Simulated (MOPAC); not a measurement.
## Run report: CH6FNOSi, geometry relaxation (part 1 of 2)

System: CH6FNOSi, SMILES NC[SiH](O)F.
Method: PM7, closed shell, dispersion built in (MOPAC 23.2.5).

The atoms were displaced at random from an optimised geometry.

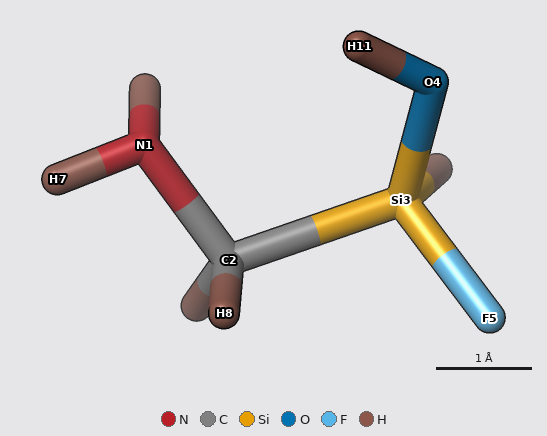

Figure 1. The structure as given in the input (stick view, seen at a tilt; atoms are numbered from 1 in the order of the input).

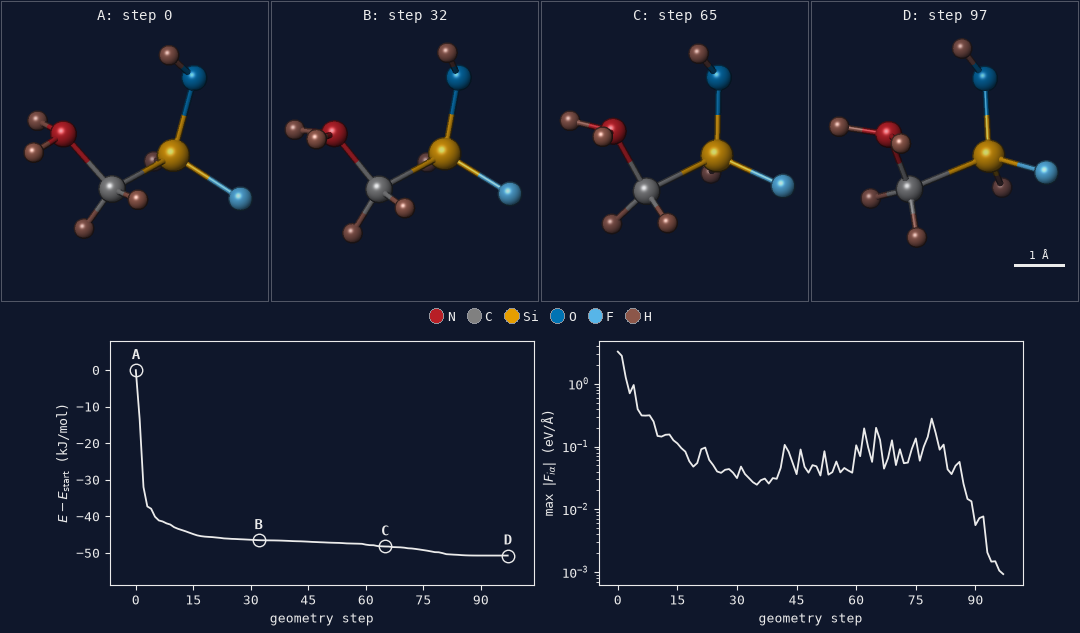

Figure 2. Frames of the relaxation (ball-and-stick view, seen at a tilt) above the curves, on which the letters mark them (steps are counted from 0).

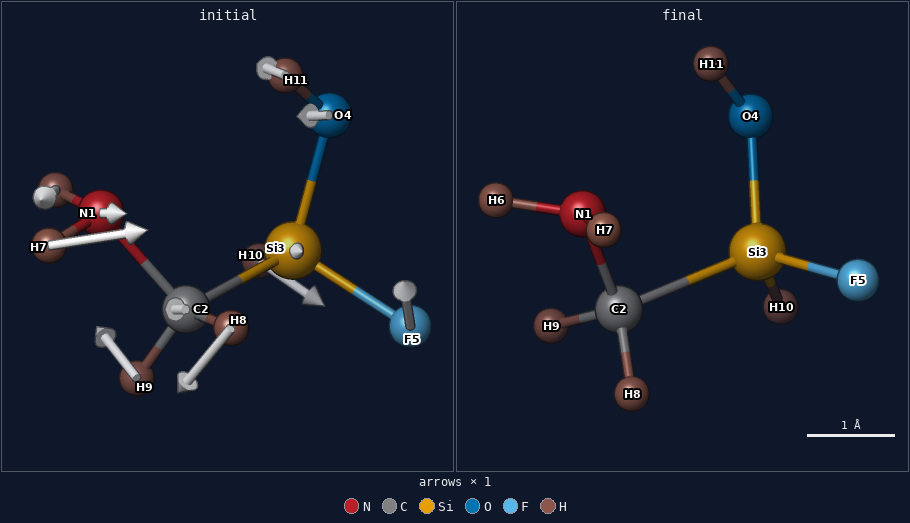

Figure 3. Before (left) and after (right) the relaxation, at one scale (ball-and-stick view, seen at a tilt). The white arrows give the displacements, at true length. After 97 geometry steps the energy has fallen by 50.7 kJ/mol. Largest force component: 3.2 eV/Å at the start, 0.00093 eV/Å at the end. The largest moves after the best rigid fit, 1.24 Å, are those of H7 and H8. Largest moves by element: H 1.24 Å, F 1.10 Å, O 0.57 Å, C 0.47 Å, N 0.35 Å, Si 0.20 Å. Among the contacts that change: C2–H8 1.043 → 1.117 Å, Si3–O4 1.650 → 1.578 Å, C2–H9 1.062 → 1.118 Å, Si3–H10 1.410 → 1.460 Å. Among the angles that change: H8–C2–H9 116.6° → 106.0°, N1–C2–H8 106.2° → 113.1°, C2–N1–H7 105.9° → 112.2°. (Atoms are counted from 1 in the order of the input.)

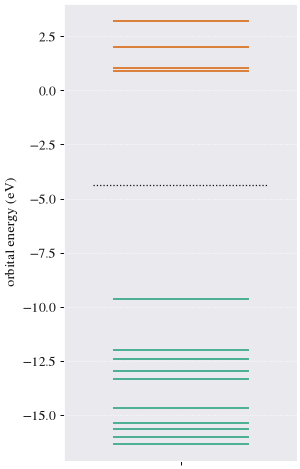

Figure 4. Orbital energies near the frontier; the dotted line parts filled from empty levels, and levels within 0.02 eV of each other stand side by side. Highest filled −9.65 eV, lowest empty 0.90 eV, 10.55 eV apart.

The input and output of the run follow.

## The input (calc.mop)
```
PM7 CYCLES=300 GRADIENTS GNORM=0.05 SINGLET EF AUX(PRECISION=9) THREADS=1
CH6FNOSi, PM7
NC[SiH](O)F
N     -0.191591 +1     0.588849 +1     1.437243 +1
C     -0.894719 +1     0.225305 +1     0.140997 +1
Si     0.455094 +1    -0.323886 +1    -1.146418 +1
O      1.603885 +1    -1.245726 +1    -0.403715 +1
F     -0.332063 +1    -1.332965 +1    -2.143780 +1
H      0.433613 +1     1.345232 +1     1.294665 +1
H     -0.909689 +1     0.843010 +1     2.073618 +1
H     -1.518101 +1    -0.581107 +1     0.364349 +1
H     -1.366871 +1     1.108184 +1    -0.213678 +1
H      1.053376 +1     0.689213 +1    -1.922695 +1
H      1.561087 +1    -1.309395 +1     0.613997 +1
```

Command:
```bash
mopac calc.mop
```

## The program's output
```
MOPAC v23.2.5
PM7 CALCULATION RESULTS

 *  PM7        - The PM7 Hamiltonian to be used
 *  SINGLET    - SPIN STATE DEFINED AS A SINGLET
 *  EF         - USE EF ROUTINE FOR MINIMUM SEARCH
 *  THREADS=1  - MULTI-THREADING NOT USED
 *  CYCLES=    - DO A MAXIMUM OF 300 STEPS
 *  GNORM      - EXIT WHEN GRADIENT NORM DROPS BELOW 0.050
 *  AUX        - OUTPUT AUXILIARY INFORMATION
 *  GRADIENTS  - ALL GRADIENTS TO BE PRINTED
PM7 CYCLES=300 GRADIENTS GNORM=0.05 SINGLET EF AUX(PRECISION=9) THREADS=1
 CH6FNOSi, PM7
 NC[SiH](O)F
   ATOM   CHEMICAL          X               Y               Z
  NUMBER   SYMBOL      (ANGSTROMS)     (ANGSTROMS)     (ANGSTROMS)

     1       N         -0.19159100  *   0.58884900  *   1.43724300  *
     2       C         -0.89471900  *   0.22530500  *   0.14099700  *
     3      Si          0.45509400  *  -0.32388600  *  -1.14641800  *
     4       O          1.60388500  *  -1.24572600  *  -0.40371500  *
     5       F         -0.33206300  *  -1.33296500  *  -2.14378000  *
     6       H          0.43361300  *   1.34523200  *   1.29466500  *
     7       H         -0.90968900  *   0.84301000  *   2.07361800  *
     8       H         -1.51810100  *  -0.58110700  *   0.36434900  *
     9       H         -1.36687100  *   1.10818400  *  -0.21367800  *
    10       H          1.05337600  *   0.68921300  *  -1.92269500  *
    11       H          1.56108700  *  -1.30939500  *   0.61399700  *

          CARTESIAN COORDINATES

    NO.       ATOM           X           Y           Z

     1         N         -0.1916      0.5888      1.4372
     2         C         -0.8947      0.2253      0.1410
     3        Si          0.4551     -0.3239     -1.1464
     4         O          1.6039     -1.2457     -0.4037
     5         F         -0.3321     -1.3330     -2.1438
     6         H          0.4336      1.3452      1.2947
     7         H         -0.9097      0.8430      2.0736
     8         H         -1.5181     -0.5811      0.3643
     9         H         -1.3669      1.1082     -0.2137
    10         H          1.0534      0.6892     -1.9227
    11         H          1.5611     -1.3094      0.6140

           Empirical Formula: C H6 N O Si F  =    11 atoms

      MOLECULAR POINT GROUP   :   C1

 SINGLET STATE CALCULATION

      RHF CALCULATION, NO. OF DOUBLY OCCUPIED LEVELS = 16

          Geometry optimization using EF

          DIAGONAL MATRIX USED AS START HESSIAN

 CYCLE:     1 TIME:   0.008 TIME LEFT:  2.00D  GRAD.:   139.402 HEAT: -164.7634
 CYCLE:     2 TIME:   0.000 TIME LEFT:  2.00D  GRAD.:   128.601 HEAT: -167.9545
 CYCLE:     3 TIME:   0.008 TIME LEFT:  2.00D  GRAD.:    55.650 HEAT: -172.4006
 CYCLE:     4 TIME:   0.004 TIME LEFT:  2.00D  GRAD.:    31.546 HEAT: -173.6685
 CYCLE:     5 TIME:   0.004 TIME LEFT:  2.00D  GRAD.:    38.308 HEAT: -173.8193
 CYCLE:     6 TIME:   0.004 TIME LEFT:  2.00D  GRAD.:    23.330 HEAT: -174.3408
 CYCLE:     7 TIME:   0.004 TIME LEFT:  2.00D  GRAD.:    14.184 HEAT: -174.5834
 CYCLE:     8 TIME:   0.004 TIME LEFT:  2.00D  GRAD.:    17.981 HEAT: -174.6514
 CYCLE:     9 TIME:   0.004 TIME LEFT:  2.00D  GRAD.:    12.401 HEAT: -174.7745
 CYCLE:    10 TIME:   0.000 TIME LEFT:  2.00D  GRAD.:    13.046 HEAT: -174.8532
 CYCLE:    11 TIME:   0.004 TIME LEFT:  2.00D  GRAD.:     8.519 HEAT: -175.0259
 CYCLE:    12 TIME:   0.004 TIME LEFT:  2.00D  GRAD.:     8.140 HEAT: -175.1312
 CYCLE:    13 TIME:   0.004 TIME LEFT:  2.00D  GRAD.:     8.210 HEAT: -175.2124
 CYCLE:    14 TIME:   0.000 TIME LEFT:  2.00D  GRAD.:     6.532 HEAT: -175.2951
 CYCLE:    15 TIME:   0.004 TIME LEFT:  2.00D  GRAD.:     6.461 HEAT: -175.3876
 CYCLE:    16 TIME:   0.004 TIME LEFT:  2.00D  GRAD.:     6.397 HEAT: -175.4776
 CYCLE:    17 TIME:   0.004 TIME LEFT:  2.00D  GRAD.:     4.907 HEAT: -175.5593
 CYCLE:    18 TIME:   0.004 TIME LEFT:  2.00D  GRAD.:     3.958 HEAT: -175.6109
 CYCLE:    19 TIME:   0.004 TIME LEFT:  2.00D  GRAD.:     3.625 HEAT: -175.6420
 CYCLE:    20 TIME:   0.004 TIME LEFT:  2.00D  GRAD.:     3.056 HEAT: -175.6593
 CYCLE:    21 TIME:   0.004 TIME LEFT:  2.00D  GRAD.:     2.803 HEAT: -175.6750
 CYCLE:    22 TIME:   0.004 TIME LEFT:  2.00D  GRAD.:     3.242 HEAT: -175.7003
 CYCLE:    23 TIME:   0.000 TIME LEFT:  2.00D  GRAD.:     3.434 HEAT: -175.7244
 CYCLE:    24 TIME:   0.004 TIME LEFT:  2.00D  GRAD.:     3.235 HEAT: -175.7579
 CYCLE:    25 TIME:   0.004 TIME LEFT:  2.00D  GRAD.:     2.412 HEAT: -175.7715
 CYCLE:    26 TIME:   0.004 TIME LEFT:  2.00D  GRAD.:     2.101 HEAT: -175.7882
 CYCLE:    27 TIME:   0.000 TIME LEFT:  2.00D  GRAD.:     2.229 HEAT: -175.7971
 CYCLE:    28 TIME:   0.004 TIME LEFT:  2.00D  GRAD.:     2.490 HEAT: -175.8107
 CYCLE:    29 TIME:   0.004 TIME LEFT:  2.00D  GRAD.:     2.276 HEAT: -175.8212
 CYCLE:    30 TIME:   0.004 TIME LEFT:  2.00D  GRAD.:     2.163 HEAT: -175.8343
 CYCLE:    31 TIME:   0.004 TIME LEFT:  2.00D  GRAD.:     2.187 HEAT: -175.8479
 CYCLE:    32 TIME:   0.000 TIME LEFT:  2.00D  GRAD.:     2.221 HEAT: -175.8621
 CYCLE:    33 TIME:   0.004 TIME LEFT:  2.00D  GRAD.:     1.704 HEAT: -175.8738
 CYCLE:    34 TIME:   0.004 TIME LEFT:  2.00D  GRAD.:     1.552 HEAT: -175.8806
 CYCLE:    35 TIME:   0.000 TIME LEFT:  2.00D  GRAD.:     1.211 HEAT: -175.8844
 CYCLE:    36 TIME:   0.004 TIME LEFT:  2.00D  GRAD.:     1.273 HEAT: -175.8870
 CYCLE:    37 TIME:   0.004 TIME LEFT:  2.00D  GRAD.:     1.305 HEAT: -175.8902
 CYCLE:    38 TIME:   0.004 TIME LEFT:  2.00D  GRAD.:     1.411 HEAT: -175.8953
 CYCLE:    39 TIME:   0.000 TIME LEFT:  2.00D  GRAD.:     1.563 HEAT: -175.9026
 CYCLE:    40 TIME:   0.004 TIME LEFT:  2.00D  GRAD.:     1.676 HEAT: -175.9126
 CYCLE:    41 TIME:   0.004 TIME LEFT:  2.00D  GRAD.:     1.882 HEAT: -175.9228
 CYCLE:    42 TIME:   0.000 TIME LEFT:  2.00D  GRAD.:     2.043 HEAT: -175.9357
 CYCLE:    43 TIME:   0.004 TIME LEFT:  2.00D  GRAD.:     4.937 HEAT: -175.9433
 CYCLE:    44 TIME:   0.004 TIME LEFT:  2.00D  GRAD.:     3.725 HEAT: -175.9484
 CYCLE:    45 TIME:   0.004 TIME LEFT:  2.00D  GRAD.:     1.951 HEAT: -175.9594
 CYCLE:    46 TIME:   0.004 TIME LEFT:  2.00D  GRAD.:     1.968 HEAT: -175.9721
 CYCLE:    47 TIME:   0.000 TIME LEFT:  2.00D  GRAD.:     3.411 HEAT: -175.9872
 CYCLE:    48 TIME:   0.004 TIME LEFT:  2.00D  GRAD.:     2.313 HEAT: -175.9969
 CYCLE:    49 TIME:   0.004 TIME LEFT:  2.00D  GRAD.:     1.930 HEAT: -176.0083
 CYCLE:    50 TIME:   0.004 TIME LEFT:  2.00D  GRAD.:     2.215 HEAT: -176.0176
 CYCLE:    51 TIME:   0.000 TIME LEFT:  2.00D  GRAD.:     2.422 HEAT: -176.0299
 CYCLE:    52 TIME:   0.004 TIME LEFT:  2.00D  GRAD.:     2.036 HEAT: -176.0394
 CYCLE:    53 TIME:   0.004 TIME LEFT:  2.00D  GRAD.:     3.192 HEAT: -176.0467
 CYCLE:    54 TIME:   0.004 TIME LEFT:  2.00D  GRAD.:     1.788 HEAT: -176.0529
 CYCLE:    55 TIME:   0.000 TIME LEFT:  2.00D  GRAD.:     1.909 HEAT: -176.0666
 CYCLE:    56 TIME:   0.004 TIME LEFT:  2.00D  GRAD.:     2.689 HEAT: -176.0841
 CYCLE:    57 TIME:   0.004 TIME LEFT:  2.00D  GRAD.:     2.258 HEAT: -176.0909
 CYCLE:    58 TIME:   0.004 TIME LEFT:  2.00D  GRAD.:     2.493 HEAT: -176.0976
 CYCLE:    59 TIME:   0.004 TIME LEFT:  2.00D  GRAD.:     2.562 HEAT: -176.1033
 CYCLE:    60 TIME:   0.000 TIME LEFT:  2.00D  GRAD.:     2.342 HEAT: -176.1122
 CYCLE:    61 TIME:   0.008 TIME LEFT:  2.00D  GRAD.:     5.537 HEAT: -176.1659
 CYCLE:    62 TIME:   0.004 TIME LEFT:  2.00D  GRAD.:     4.054 HEAT: -176.1982
 CYCLE:    63 TIME:   0.000 TIME LEFT:  2.00D  GRAD.:     9.388 HEAT: -176.2036
 CYCLE:    64 TIME:   0.004 TIME LEFT:  2.00D  GRAD.:     4.102 HEAT: -176.2553
 CYCLE:    65 TIME:   0.004 TIME LEFT:  2.00D  GRAD.:     3.104 HEAT: -176.2740
 CYCLE:    66 TIME:   0.004 TIME LEFT:  2.00D  GRAD.:     8.489 HEAT: -176.2861
 CYCLE:    67 TIME:   0.000 TIME LEFT:  2.00D  GRAD.:     5.738 HEAT: -176.2912
 CYCLE:    68 TIME:   0.004 TIME LEFT:  2.00D  GRAD.:     2.305 HEAT: -176.3235
 CYCLE:    69 TIME:   0.004 TIME LEFT:  2.00D  GRAD.:     3.365 HEAT: -176.3324
 CYCLE:    70 TIME:   0.004 TIME LEFT:  2.00D  GRAD.:     7.105 HEAT: -176.3416
 CYCLE:    71 TIME:   0.004 TIME LEFT:  2.00D  GRAD.:     3.520 HEAT: -176.3640
 CYCLE:    72 TIME:   0.004 TIME LEFT:  2.00D  GRAD.:     3.271 HEAT: -176.4029
 CYCLE:    73 TIME:   0.000 TIME LEFT:  2.00D  GRAD.:     1.942 HEAT: -176.4168
 CYCLE:    74 TIME:   0.004 TIME LEFT:  2.00D  GRAD.:     2.166 HEAT: -176.4477
 CYCLE:    75 TIME:   0.004 TIME LEFT:  2.00D  GRAD.:     3.936 HEAT: -176.4833
 CYCLE:    76 TIME:   0.004 TIME LEFT:  2.00D  GRAD.:     8.722 HEAT: -176.5219
 CYCLE:    77 TIME:   0.004 TIME LEFT:  2.00D  GRAD.:     3.478 HEAT: -176.5607
 CYCLE:    78 TIME:   0.000 TIME LEFT:  2.00D  GRAD.:     5.147 HEAT: -176.6072
 CYCLE:    79 TIME:   0.004 TIME LEFT:  2.00D  GRAD.:     7.569 HEAT: -176.6564
 CYCLE:    80 TIME:   0.004 TIME LEFT:  2.00D  GRAD.:    12.041 HEAT: -176.6639
 CYCLE:    81 TIME:   0.008 TIME LEFT:  2.00D  GRAD.:    10.614 HEAT: -176.7200
 CYCLE:    82 TIME:   0.000 TIME LEFT:  2.00D  GRAD.:     5.336 HEAT: -176.7894
 CYCLE:    83 TIME:   0.008 TIME LEFT:  2.00D  GRAD.:     4.463 HEAT: -176.8044
 CYCLE:    84 TIME:   0.004 TIME LEFT:  2.00D  GRAD.:     2.192 HEAT: -176.8198
 CYCLE:    85 TIME:   0.000 TIME LEFT:  2.00D  GRAD.:     1.738 HEAT: -176.8320
 CYCLE:    86 TIME:   0.004 TIME LEFT:  2.00D  GRAD.:     2.802 HEAT: -176.8520
 CYCLE:    87 TIME:   0.004 TIME LEFT:  2.00D  GRAD.:     3.383 HEAT: -176.8647
 CYCLE:    88 TIME:   0.004 TIME LEFT:  2.00D  GRAD.:     1.015 HEAT: -176.8725
 CYCLE:    89 TIME:   0.004 TIME LEFT:  2.00D  GRAD.:     0.645 HEAT: -176.8765
 CYCLE:    90 TIME:   0.004 TIME LEFT:  2.00D  GRAD.:     0.756 HEAT: -176.8785
 CYCLE:    91 TIME:   0.004 TIME LEFT:  2.00D  GRAD.:     0.335 HEAT: -176.8789
 CYCLE:    92 TIME:   0.004 TIME LEFT:  2.00D  GRAD.:     0.449 HEAT: -176.8787
 CYCLE:    93 TIME:   0.004 TIME LEFT:  2.00D  GRAD.:     0.314 HEAT: -176.8790
 CYCLE:    94 TIME:   0.008 TIME LEFT:  2.00D  GRAD.:     0.143 HEAT: -176.8791
 CYCLE:    95 TIME:   0.004 TIME LEFT:  2.00D  GRAD.:     0.089 HEAT: -176.8791
 CYCLE:    96 TIME:   0.004 TIME LEFT:  2.00D  GRAD.:     0.080 HEAT: -176.8791
 CYCLE:    97 TIME:   0.004 TIME LEFT:  2.00D  GRAD.:     0.056 HEAT: -176.8791
 CYCLE:    98 TIME:   0.004 TIME LEFT:  2.00D  GRAD.:     0.040 HEAT: -176.8791

     GRADIENT =  0.04045 IS LESS THAN CUTOFF =  0.05000

 -------------------------------------------------------------------------------
 PM7 CYCLES=300 GRADIENTS GNORM=0.05 SINGLET EF AUX(PRECISION=9) THREADS=1
 CH6FNOSi, PM7
 NC[SiH](O)F

     GEOMETRY OPTIMISED USING EIGENVECTOR FOLLOWING (EF).
     SCF FIELD WAS ACHIEVED

                              PM7 CALCULATION

          FINAL HEAT OF FORMATION =       -176.87915 KCAL/MOL =    -740.06235 KJ/MOL

          COSMO AREA              =        120.23 SQUARE ANGSTROMS
          COSMO VOLUME            =        110.39 CUBIC ANGSTROMS

          GRADIENT NORM           =          0.04045          =       0.01220 PER ATOM
          IONIZATION POTENTIAL    =          9.646023 EV
          HOMO LUMO ENERGIES (EV) =         -9.646  0.899
          NO. OF FILLED LEVELS    =         16
          MOLECULAR WEIGHT        =         95.1484         POINT GROUP:  C1

          MOLECULAR DIMENSIONS (Angstroms)

            Atom       Atom       Distance
            H    10    H     6     4.56599
            H    11    H     8     4.00764
            H     9    F     5     3.13518

          SCF CALCULATIONS        =        105

          WALL-CLOCK TIME         =      0.340 SECONDS
          COMPUTATION TIME        =      0.242 SECONDS

       FINAL  POINT  AND  DERIVATIVES
```
